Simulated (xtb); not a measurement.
# CH3OZn (SMILES C[O][Zn]) at GFN1-xTB

Aim: the vertical electron affinity of CH3OZn at GFN1-xTB, from 2 runs. 

The calculation is run with xtb 6.7.1.

13 further runs of the same task are left out: 13 set aside as unsound or not needed.

### Step 1. The molecule

The species is CH3OZn (6 atoms), meant as a doublet with charge 0. SMILES: `C[O][Zn]`. The shape is that of a PBE0-D4/def2-TZVP optimisation.

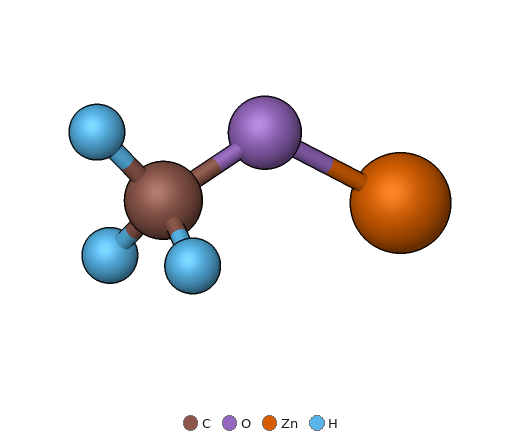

Viewed from a chosen angle; carbon brown, oxygen purple, zinc orange, hydrogen blue.

### Step 2. Energy and forces at GFN1-xTB

coord

```
$coord angs
     0.3945000    -0.1352000     0.2830000  C
    -0.7905000     0.5655000     0.0437000  O
    -1.7744000     0.4875000    -1.4956000  Zn
     0.2664000    -1.2262000     0.2433000  H
     1.2016000     0.1320000    -0.4137000  H
     0.7445000     0.1123000     1.2931000  H
$end
```

Command:

```sh
$ xtb coord --gfn 1 --chrg 0 --uhf 1 --grad > xtb.out
```

What it wrote:

```text
* xtb version 6.7.1
[...]
          :  # basis functions                  18          :
[...]
          :  # electrons                        15          :
[...]
          :  Hamiltonian                  GFN1-xTB          :
[...]
          :  net charge                          0          :
          :  unpaired electrons                  1          :
[...]
   *** convergence criteria satisfied after 10 iterations ***
[...]
         ::                     SUMMARY                     ::
         :::::::::::::::::::::::::::::::::::::::::::::::::::::
         :: total energy              -9.183238348613 Eh    ::
         :: gradient norm              0.035093690230 Eh/a0 ::
         :: HOMO-LUMO gap              5.064779780474 eV    ::
         ::.................................................::
         :: SCC energy                -9.240272059815 Eh    ::
         :: -> electrostatic           0.058321869941 Eh    ::
         :: repulsion energy           0.058233397450 Eh    ::
         :: dispersion energy         -0.001199686248 Eh    ::
         :: halogen bond corr.         0.000000000000 Eh    ::
         :: add. restraining           0.000000000000 Eh    ::
         :: total charge               0.000000000000 e     ::
         :::::::::::::::::::::::::::::::::::::::::::::::::::::
[...]
         8        1.0000           -0.3490642              -9.4985 (HOMO)
         9                         -0.1629370              -4.4337 (LUMO)
[...]
     #   Z sym  total        # sym  WBO       # sym  WBO       # sym  WBO
 ---------------------------------------------------------------------------
     1   6 C    3.951 --     2 O    1.014     5 H    0.972     4 H    0.972
                             6 H    0.950
     2   8 O    1.958 --     1 C    1.014     3 Zn   0.877
     3  30 Zn   0.982 --     2 O    0.877
     4   1 H    1.016 --     1 C    0.972
     5   1 H    1.016 --     1 C    0.972
     6   1 H    1.016 --     1 C    0.950
 ---------------------------------------------------------------------------
[...]
          | TOTAL ENERGY               -9.183238348613 Eh   |
          | GRADIENT NORM               0.035093690230 Eh/α |
          | HOMO-LUMO GAP               5.064779780474 eV   |
           -------------------------------------------------
[...]
```

Standard error:

```text
normal termination of xtb
```

Wall time 0.025 s (1 thread of Intel Xeon Platinum 8488C (Sapphire Rapids), shared host).

### Step 3. The singlet anion at the same level

.CHRG

```
-1
```

.UHF

```
0
```

start.xyz

```xyz
6

C      0.39450000    -0.13520000     0.28300000
O     -0.79050000     0.56550000     0.04370000
Zn    -1.77440000     0.48750000    -1.49560000
H      0.26640000    -1.22620000     0.24330000
H      1.20160000     0.13200000    -0.41370000
H      0.74450000     0.11230000     1.29310000
```

Command:

```sh
$ xtb start.xyz --grad --json --gfn 1 > xtb.out 2> xtb.err
```

What it wrote:

```text
* xtb version 6.7.1
[...]
          :  # basis functions                  18          :
[...]
          :  # electrons                        16          :
[...]
          :  Hamiltonian                  GFN1-xTB          :
[...]
          :  net charge                         -1          :
          :  unpaired electrons                  0          :
[...]
   *** convergence criteria satisfied after 10 iterations ***
[...]
         ::                     SUMMARY                     ::
         :::::::::::::::::::::::::::::::::::::::::::::::::::::
         :: total energy              -9.417644150756 Eh    ::
         :: gradient norm              0.104972314181 Eh/a0 ::
         :: HOMO-LUMO gap              4.414275604886 eV    ::
         ::.................................................::
         :: SCC energy                -9.474677861958 Eh    ::
         :: -> electrostatic           0.183203109347 Eh    ::
         :: repulsion energy           0.058233397450 Eh    ::
         :: dispersion energy         -0.001199686248 Eh    ::
         :: halogen bond corr.         0.000000000000 Eh    ::
         :: add. restraining           0.000000000000 Eh    ::
         :: total charge              -1.000000000000 e     ::
         :::::::::::::::::::::::::::::::::::::::::::::::::::::
[...]
         8        2.0000           -0.1335342              -3.6336 (HOMO)
         9                          0.0286875               0.7806 (LUMO)
[...]
     #   Z sym  total        # sym  WBO       # sym  WBO       # sym  WBO
 ---------------------------------------------------------------------------
     1   6 C    3.982 --     2 O    1.035     6 H    0.975     5 H    0.974
                             4 H    0.974
     2   8 O    1.830 --     1 C    1.035     3 Zn   0.688
     3  30 Zn   0.724 --     2 O    0.688
     4   1 H    1.023 --     1 C    0.974
     5   1 H    1.023 --     1 C    0.974
     6   1 H    1.030 --     1 C    0.975
 ---------------------------------------------------------------------------
[...]
          | TOTAL ENERGY               -9.417644150756 Eh   |
          | GRADIENT NORM               0.104972314181 Eh/α |
          | HOMO-LUMO GAP               4.414275604886 eV   |
           -------------------------------------------------
[...]
```

Standard error:

```text
normal termination of xtb
```

Run time: 0.025 s. Hardware: 1 thread of Intel Xeon Platinum 8488C (Sapphire Rapids), shared host.

### Step 4. What came out

At GFN1-xTB:

| quantity | value |
| --- | --- |
| doublet CH3OZn: total energy | -9.18324 Eh |
| doublet CH3OZn: dipole moment | 2.13 D |
| doublet CH3OZn: HOMO energy (partly filled) | -9.50 eV |
| doublet CH3OZn: LUMO energy | -4.43 eV |
| doublet CH3OZn: dispersion energy | -3.15 kJ/mol |
| doublet CH3OZn: largest force on an atom | 1.286 eV/Å |
| singlet anion: total energy | -9.41764 Eh |
| singlet anion: HOMO energy | -3.63 eV |
| singlet anion: LUMO energy | 0.78 eV |
| singlet anion: HOMO–LUMO gap | 4.41 eV |
| singlet anion: dispersion energy | -3.15 kJ/mol |
| singlet anion: largest force on an atom | 3.964 eV/Å |
| vertical electron affinity (to the singlet anion) | 6.379 eV |

What this shows: At fixed nuclei the extra electron is bound by 6.38 eV (147 kcal/mol). The largest force (doublet CH3OZn) is 1.29 eV/Å: the shape isn't a stationary point for this species at this level. A minimal valence basis can't be trusted even for the sign of an electron affinity. No empirical shift is applied, and without it xTB methods put this difference several eV too high. Mulliken charges (doublet CH3OZn) run from -0.57 on O2 to +0.35 on Zn3. Mulliken charges (singlet anion) run from -0.66 on O2 to +0.20 on C1.
